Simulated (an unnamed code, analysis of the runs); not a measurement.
# Scatterers in a linear C chain, part 2 of 5

Aim: how strongly do single defects scatter electrons in this chain?

unnamed code; DFT PBE, plane waves, PAW; relaxation of a chain's period (the session's first sound run).

So far. Step 2 (Relaxation of atoms and period): The cell's length comes to 1.283 Å with no moment.

### 3. The perfect wire

This step: DFT PBE, plane waves, PAW; channels and complex bands of a perfect chain (unnamed code).

At the relaxed period the Bloch states of the perfect chain are found at each energy: those that move forward count the open channels, and those that decay describe how a disturbance dies away inside the wire itself. An energy step of 0.035 eV is under the 0.039 eV that the program asks for its thermal average at 300 K.

input.yaml

```yaml
crystal:
  lattice:
    - [7.5, 0.0, 0.0]
    - [0.0, 7.5, 0.0]
    - [0.0, 0.0, 1.2825155507]
  atoms:
    - { symbol: C, position: [0.5, 0.5, 0.0] }
kpoints:
  mp_grid: { grid: [1, 1, 63] }
scf:
  occupations: { method: fermi_dirac, width: 0.05 }
hamiltonian:
  xc: pbe
output:
  transmission:
    e_range: [-2, 2]
    de: 0.035
    kmesh: [1, 1]
    reduced_basis: true
    leads: [[0, 0]]
```

Command:

```
dft run input.yaml --threads 4 --pin off --max-ram 8192MiB --backend cpu --events-out ev --progress --plain --runs-dir out
```

Numbers of over 12 decimals in the logs are rounded to 6 here.

Log:

```text
[...]
Crystal: 1 atoms, lattice volume = 72.141 Å³
Basis set: ecut = 420 eV, 1405 PW (Γ)
Bands: 6, of which v1, the nominal top of the filled ones, is band 2 counted from 1 (1 counted from 0)
Symmetry: 16 space group operations
[...]
k-points: 32 of 63
[...]
SCF iter   1: F=—  HF=-249.958402 eV  |F-HF|=—  |Δ(HF+E_count)|=         —  Δρ=3.15e-3  dr2=2.75e-3  ethr=1.77e-3  ⟨swp⟩=5.6  Hψ=1640  notcnv=0
[...]
SCF iter   6: F=-249.959571 eV  HF=-249.959571 eV  |F-HF|=7.53e-12  |Δ(HF+E_count)|=   2.72e-9  Δρ=1.62e-7  dr2=2.01e-11  ethr=7.36e-12  ⟨swp⟩=2.9  Hψ=792  notcnv=0
SCF 1 converged in 6 iterations: F = -249.959571 eV  dr2 = 2.01e-11
[...]
transmission: 2 of 12 steps passed
transmission: 4 of 12 steps passed
[...]
transmission: 12 of 12 steps passed
SCF converged after 6 iterations
Free energy (F): -249.959571 eV
[...]
Internal energy: -249.956000 eV  (E = F + TS)
E sigma→0 (E₀):  -249.957786 eV
Entropy (-TS):   -0.003571 eV (-3.571 meV/atom)
Fermi energy:    -3.691265 eV
[...]
--- Band table (eV; the first three rows and the last of 32) ---
[...]
--- Transmission ---
  basis      : 497 plane waves across, 2 finite elements along
  points     : 1, standing for a mesh of 1 x 1
  filling    : by the input's occupations and mesh, since the crystals that have channels conduct as metals do. If one of these is a semiconductor, that mesh has misplaced its level
  energies   : 115 from -2.000000 to 1.990000 eV about the Fermi level, 0.035000 eV apart; the leads are filled to 0.000000 eV, and channels, transmission and decay are at -0.005000 eV
  crystal 0  : C1, at the sites [0, 0], period 1.2825 Å: whole cells are its period
    offset         : up to 0.0000 Å between an atom of the period and one for which it stands
    filled         : 112.3 meV over the level at which it is neutral
    channels       : 2.000000e0 a spin
    conductance    : 2.7549e14 S/m² at 300 K; may be off by some 0.0 % by where its bands' edges are placed, 0.0 % from the distance to neutral
```

Wall time 3.4 s (4 threads of Arm Neoverse V2, shared host); peak memory 0.32 GiB; 10 s of CPU time.

Reading the cycles: dr2 is the Hartree energy of the density residual (eV), the measure of convergence; HF is the Harris–Foulkes estimate of the energy, which meets the free energy F at convergence.

This step gave:

- energy at zero smearing: -249.9578 eV
- channels at the energy nearest the Fermi level, one spin: 2
- conductance of the lead as this run defines it: 2.000 G₀
- band gap: 0 eV

The open channels of the lead, one spin stays at 2 for energy from -2 to 1.99 eV.

The slowest values at each energy, most degenerate partners merged, listed up to 1.5 1/Å. Im kz of the slowest decaying states against energy, zero at the Fermi level:

```
energy (eV)  decay 1 (Å⁻¹)  decay 2 (Å⁻¹)  decay 3 (Å⁻¹)  decay 4 (Å⁻¹)
     -2.000          0.866           1.27           1.47              -
     -1.510          0.869           1.22           1.42           1.47
     -0.985          0.870           1.16           1.37           1.42
     -0.495          0.867           1.10           1.32           1.38
     -0.005          0.863           1.04           1.27           1.33
      0.485          0.856          0.970           1.22           1.28
      1.010          0.846          0.894           1.17           1.22
      1.500          0.817          0.833           1.11           1.17
```

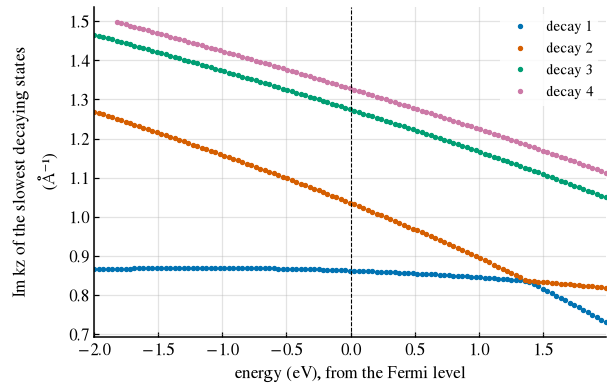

Im kz of the slowest decaying states, plotted against energy.

By hand: the program gives 2.7549 × 10^14 S/m² over the cell's cross-section of 56.25 Å² = 5.625 × 10^-19 m², so one cell conducts 1.550 × 10^-4 S. Divided by G0 = 2e²/h = 7.748 × 10^-5 S this is 2.00 G0, a resistance of 6.45 kΩ.

At the computed energy nearest the Fermi level there are 2 channels a spin, and the thermal average gives 2.00 G₀.

### 4. The open system, 16 atoms, defect one atom moved sideways, not relaxed

This step: DFT PBE, plane waves, PAW; transmission of a junction in a chain (unnamed code).

System of this step: linear C chain, one atom moved sideways, not relaxed. The cell holds 16 atoms: 16 C. Its edges and angles: a = 7.500 Å, b = 7.500 Å, c = 20.520 Å, α = 90.0°, β = 90.0°, γ = 90.0°. Regions: held atoms, 8 atoms (8 C); free atoms, 8 atoms (8 C). Vacuum lies along a and b. The structure's axis is c.

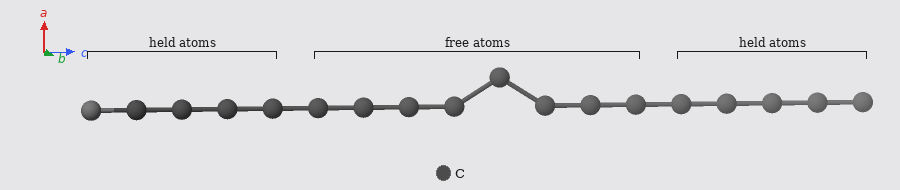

The cell of this step (carbon dark grey). Some periodic images of atoms are drawn too.

The cell is now read as a scatterer between two semi-infinite leads, named by two sites one period apart. The scattering states in its self-consistent potential are matched to the leads' states at each energy. One point across is taken, as for a wire in vacuum.

input.yaml

```yaml
crystal:
  lattice:
    - [7.5, 0.0, 0.0]
    - [0.0, 7.5, 0.0]
    - [0.0, 0.0, 20.5202488107]
  atoms:
    - { symbol: C, position: [0.5, 0.5, 0.0] }
    - { symbol: C, position: [0.5, 0.5, 0.0625] }
    - { symbol: C, position: [0.5, 0.5, 0.125] }
    - { symbol: C, position: [0.5, 0.5, 0.1875] }
    - { symbol: C, position: [0.5, 0.5, 0.25] }
    - { symbol: C, position: [0.5, 0.5, 0.3125] }
    - { symbol: C, position: [0.5, 0.5, 0.375] }
    - { symbol: C, position: [0.5, 0.5, 0.4375] }
    - { symbol: C, position: [0.606666667, 0.5, 0.5] }
    - { symbol: C, position: [0.5, 0.5, 0.5625] }
    - { symbol: C, position: [0.5, 0.5, 0.625] }
    - { symbol: C, position: [0.5, 0.5, 0.6875] }
    - { symbol: C, position: [0.5, 0.5, 0.75] }
    - { symbol: C, position: [0.5, 0.5, 0.8125] }
    - { symbol: C, position: [0.5, 0.5, 0.875] }
    - { symbol: C, position: [0.5, 0.5, 0.9375] }
kpoints:
  mp_grid: { grid: [1, 1, 6] }
scf:
  occupations: { method: fermi_dirac, width: 0.05 }
hamiltonian:
  xc: pbe
output:
  transmission:
    e_range: [-2, 2]
    de: 0.035
    kmesh: [1, 1]
    reduced_basis: true
    leads: [[15, 0]]
  dos: { projected: true, e_range: [-4, 3] }
  write_potential: true
  write_density: true
  volumetric_format: npy
  elf: true
```

Log:

```text
[...]
Crystal: 16 atoms, lattice volume = 1154.264 Å³
Basis set: ecut = 420 eV, 22613 PW (Γ)
Bands: 48, of which v1, the nominal top of the filled ones, is band 32 counted from 1 (31 counted from 0)
Symmetry: 4 space group operations
[...]
k-points: 4 of 6
[...]
SCF iter   1: F=—  HF=-3996.757026 eV  |F-HF|=—  |Δ(HF+E_count)|=         —  Δρ=3.77e-3  dr2=1.40e-1  ethr=1.77e-3  ⟨swp⟩=12.8  Hψ=1320  notcnv=0  defer=16
[...]
SCF iter   7: F=-3996.760021 eV  HF=-3996.760020 eV  |F-HF|=5.15e-8  |Δ(HF+E_count)|=   1.16e-6  Δρ=1.77e-6  dr2=3.00e-8  ethr=1.56e-10  ⟨swp⟩=23.5  Hψ=1230  notcnv=0
SCF 1 converged in 7 iterations: F = -3996.760021 eV  dr2 = 3.00e-8
[...]
transmission: 26 of 156 steps passed
transmission: 52 of 156 steps passed
[...]
transmission: 156 of 156 steps passed
WARN: The output density's exchange-correlation potential varies sharply where the density is thin. Do not read a vacuum level from v_tot or v_xc, or from such a field of the output density. On a cell that repeats whose density bears no net charge and no dipole along the vacuum's axis use v_es (v_loc + v_h of the components); under efield.dipole_correction with no amplitude use v_es + v_field, which holds any externa [...]
SCF converged after 7 iterations
Free energy (F): -3996.760021 eV
[...]
Internal energy: -3996.731831 eV  (E = F + TS)
E sigma→0 (E₀):  -3996.745926 eV
Entropy (-TS):   -0.028190 eV (-1.762 meV/atom)
Fermi energy:    -3.883527 eV
[...]
--- Band table (eV) ---
  k-point 0: bands = [... 28 lower, -6.0470, -5.8425, -4.3279, -3.9240, -3.8041, -3.7442, -2.1238, -1.2734, ... 12 higher]
  k-point 1: bands = [... 28 lower, -5.8205, -5.6274, -4.5236, -4.1780, -3.7283, -3.3562, -2.2454, -1.5841, ... 12 higher]
  k-point 2: bands = [... 28 lower, -5.5312, -5.3039, -4.8252, -4.5622, -3.4379, -2.9289, -2.4889, -2.0260, ... 12 higher]
  k-point 3: bands = [... 28 lower, -5.3286, -5.0347, -5.0193, -4.8657, -3.2766, -2.6390, -2.5548, -2.4072, ... 12 higher]
--- Transmission ---
  basis      : 497 plane waves across, 26 finite elements along
  points     : 1, standing for a mesh of 1 x 1
[...]
crystal 0  : C1, at the sites [15, 0], period 1.2825 Å, over 19.24 Å; its Hamiltonian steps by up to 9.3 meV
[...]
filled         : 62.4 meV over the level at which it is neutral
    channels       : 2.000000e0 a spin
[...]
junction   : crystal 0 to crystal 0, 0.11 to 19.35 Å
    transmission   : 1.652447e0 a spin
    error estimate : 1.841758e-4 a spin from the reduction of the transverse basis, at the most 2.645482e-4 at -1.965000 eV
    conductance    : 2.2748e14 S/m² at 300 K (2.2747e14 on every other energy)
    error estimate : 0.0 % from the energy spacing and 0.0 % from band edges of the leads and from resonances (wavevectors taken as independent; lower de), 0.0 % from the reduction of the transverse basis, 0.2 % from the steps of its leads' Hamiltonians or their offsets (lay more layers), 0.6 % from the distance to neutral
    resistance     : 7.6604e-4 Ω µm² beyond half of each lead's own
```

The job ended after 16 s (4 threads; peak memory 1.2 GiB).

This step gave:

```
energy at zero smearing                                      : -3996.7459 eV
transmission at the energy nearest the Fermi level, one spin : 1.652
step of the lead's Hamiltonian                               : 9.3 meV
conductance of the junction                                  : 1.651 G₀
```

Transmission, one spin against energy, zero at the Fermi level:

```
energy (eV)  transmission, one spin
     -2.000                    1.73
     -1.510                    1.74
     -0.985                    1.74
     -0.495                    1.71
     -0.005                    1.65
      0.485                    1.56
      1.010                    1.44
      1.500                    1.32
```

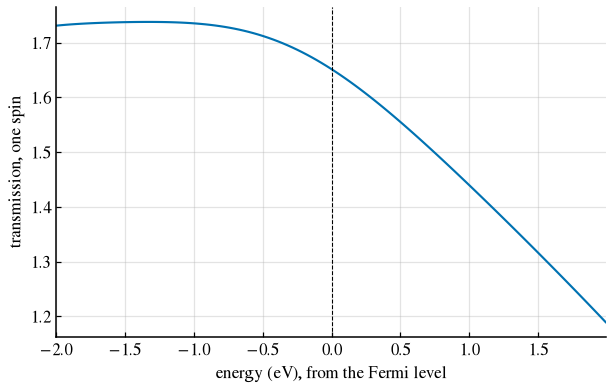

Transmission, one spin, plotted against energy.

The open channels of the lead, one spin stays at 2 for energy from -2 to 1.99 eV.

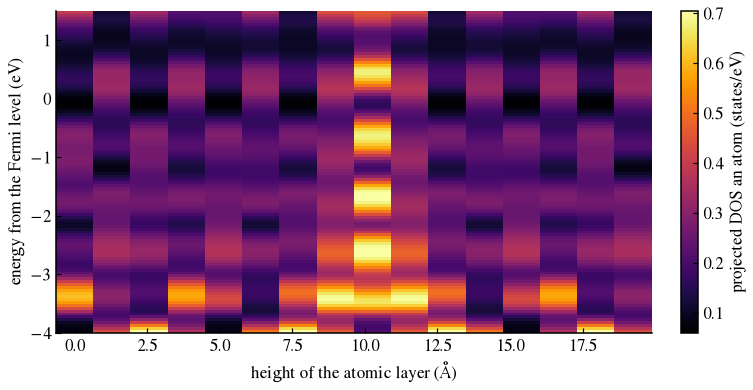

Projected DOS an atom over height of the atomic layer and energy from the Fermi level. Layers: C C C C C C C C C C C C C C C C (hydrogen named only where alone); broadened by a Gaussian of 0.15 eV, since few k-points sample the long cell.

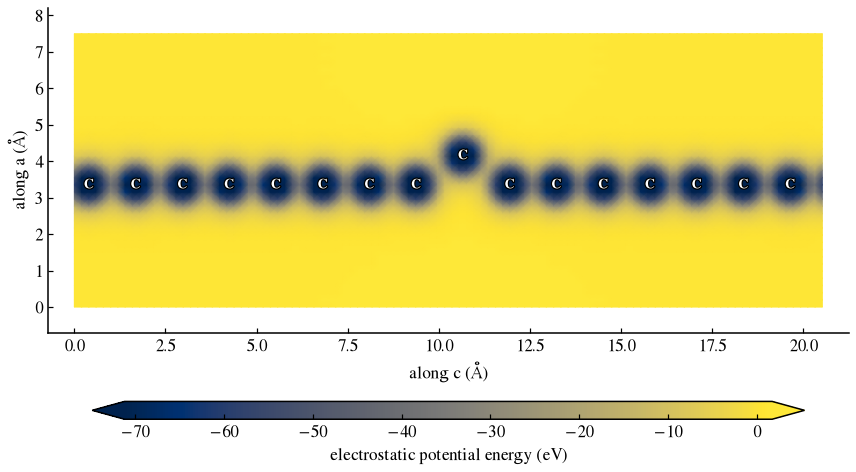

Electrostatic potential energy in the ca plane at fractional y = 0.500, with atoms of C within 0.2 Å of it. With pseudopotentials it is smooth inside the atoms' cores, unlike the true potential.

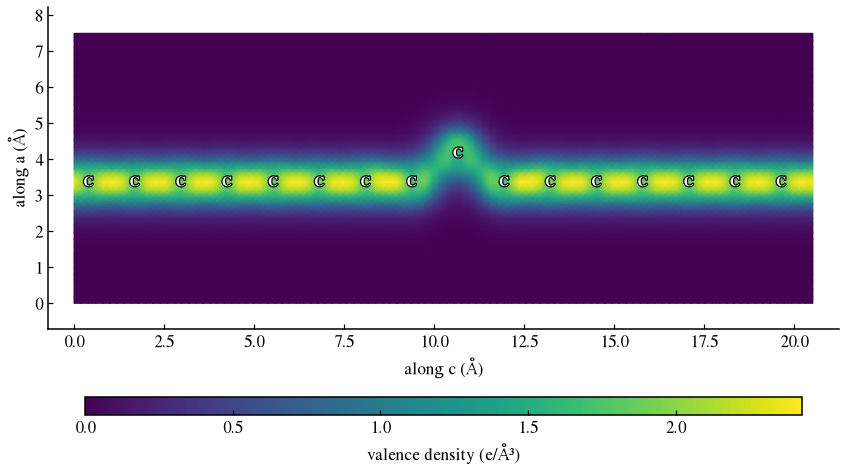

Valence density in the ca plane at fractional y = 0.500, with atoms of C within 0.2 Å of it. It is the smooth field of the valence electrons, not physical close to the nuclei.

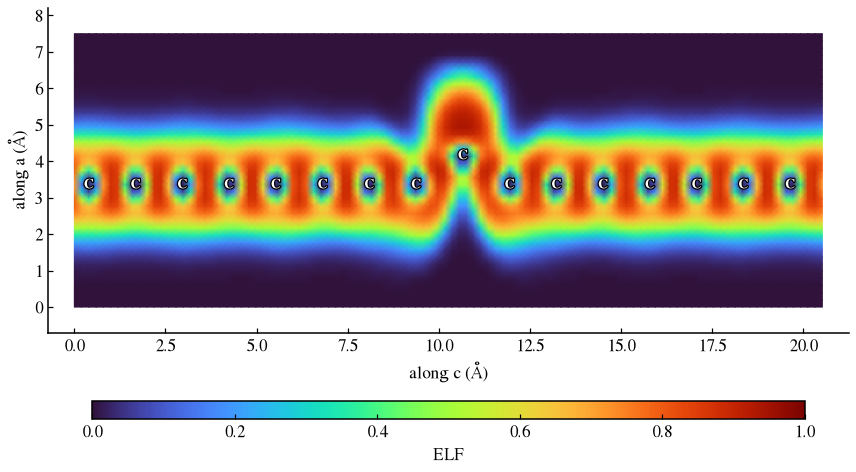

ELF in the ca plane at fractional y = 0.500, with atoms of C within 0.2 Å of it. It is the smooth field of the valence electrons, not physical close to the nuclei.

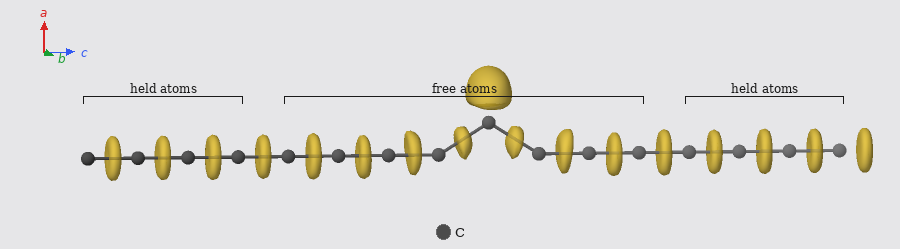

Surface of ELF = 0.85.

By hand: the program gives 2.2748 × 10^14 S/m² over the cell's cross-section of 56.25 Å² = 5.625 × 10^-19 m², so one cell conducts 1.280 × 10^-4 S. Divided by G0 = 2e²/h = 7.748 × 10^-5 S this is 1.65 G0, a resistance of 7.82 kΩ.

The conductance is 1.65 G₀, with 2 channels a spin open in the lead. The lead's Hamiltonian steps by 9.3 meV, which the program lets pass, though it counts in the error estimate.

### 5. Landauer integrals, 16 atoms

This step: Landauer integrals over the computed T(E), interpolated linearly between its energies (analysis of the runs above).

Conductance and thermopower are moments of T(E) over the thermal window; sliding the window along E stands for a gate that leaves T(E) rigid.

Numbers from this step:

```
conductance at 300 K, interpolated from T(E) : 1.651 G₀
thermopower at 300 K                         : 0.7170 μV/K
Lorenz number over L0                        : 0.9991
```

T(E) held rigid; rough near sharp steps of T(E). Table of conductance at 300 K by shift of the leads' level:

```
shift of the leads' level (eV)  conductance at 300 K (G₀)
                          -1.6                       1.74
                          -1.4                       1.74
                          -1.2                       1.74
                          -1.0                       1.74
                          -0.8                       1.73
                          -0.6                       1.72
                          -0.4                       1.70
                          -0.2                       1.68
                           0.0                       1.65
                           0.2                       1.62
                           0.4                       1.58
                           0.6                       1.53
                           0.8                       1.49
                           1.0                       1.44
                           1.2                       1.39
                           1.4                       1.34
                           1.6                       1.29
```

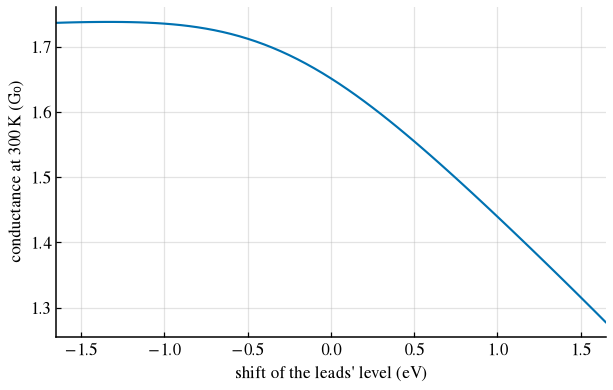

Conductance at 300 K against shift of the leads' level.

T(E) held rigid; rough near sharp steps of T(E). Table of thermopower at 300 K by shift of the leads' level:

```
shift of the leads' level (eV)  thermopower at 300 K (μV/K)
                         -1.50                      -0.0203
                         -1.25                       0.0134
                         -1.00                       0.0784
                         -0.75                        0.189
                         -0.50                        0.344
                         -0.25                        0.528
                          0.00                        0.717
                          0.25                        0.887
                          0.50                         1.02
                          0.75                         1.13
                          1.00                         1.23
                          1.25                         1.31
                          1.50                         1.41
```

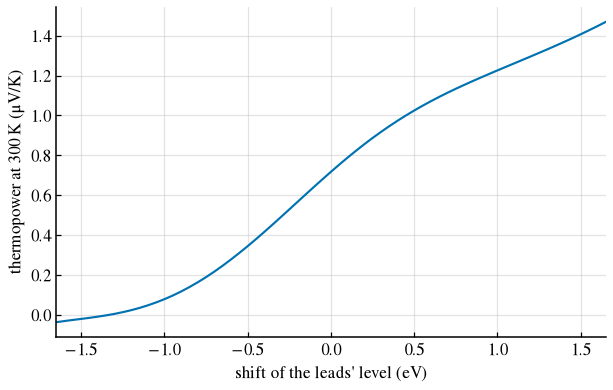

Thermopower at 300 K, plotted against shift of the leads' level.

The two levels move by half the bias each and T(E) is held rigid. Table of current from the zero-bias T(E) by bias:

```
bias (V)  current from the zero-bias T(E) (μA)
   0.000                                     0
   0.100                                  12.8
   0.200                                  25.6
   0.300                                  38.4
   0.400                                  51.2
   0.500                                  63.9
   0.600                                  76.7
   0.700                                  89.4
   0.800                                   102
   0.900                                   115
   1.000                                   127
   1.100                                   140
   1.200                                   153
   1.300                                   165
   1.400                                   178
   1.500                                   190
   1.600                                   203
   1.700                                   215
   1.800                                   228
   1.900                                   240
   2.000                                   252
```

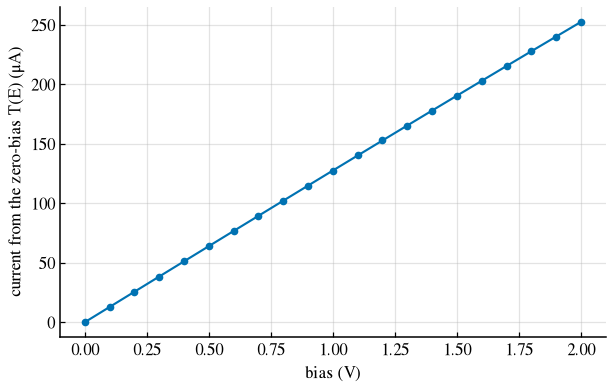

Current from the zero-bias T(E) against bias.

By hand, Mott's formula: S = −(π²k²T/3e) d ln T/dE, and π²k²T/3e = 7.33 μV/K × eV at 300 K. The computed T is 1.66 at -0.075 eV and 1.64 at +0.065 eV, so d ln T/dE ≈ -0.0975 per eV and S ≈ 0.714 μV/K, against 0.717 from the integrals.

The thermopower is 0.717 μV/K. The Lorenz ratio is 1.00, where the Wiedemann-Franz law gives 1. Moving the level by up to 0.1 eV either way gives 0.64 to 0.79 μV/K.

[end of part 2 of 5]

[Logs are printed without paths, hosts, clocks, repeated set-up lines and the standing remarks that a program may print on its own settings, such as how far it seeks lower states.]

[Hosts, paths, dates, database ids (printed as entryN), source tags and the programs' standing remarks are cut or masked in the printed files.]
